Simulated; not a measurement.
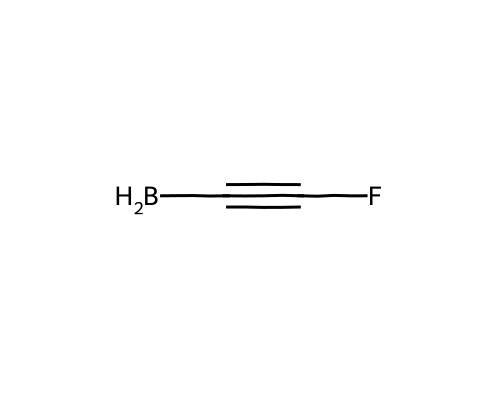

The geometry was computed by an optimisation with PBE0-D4/def2-TZVP. No frequency run is at hand to confirm it as a minimum. Properties computed with RKS PBE0-D4/def2-TZVPP.

Computed properties:

The species is C₂H₂BF (`BC#CF`).
- HOMO energy (Kohn–Sham orbital): −7.96 eV
- LUMO energy (Kohn–Sham orbital): −2.21 eV
- HOMO–LUMO gap: 5.75 eV

Run time: the PBE0-D4/def2-TZVPP run behind this (6 atoms in its input) took 1.4 s of wall time on 2 threads of Arm Neoverse V1. The host was shared with other jobs. The program was a development build.
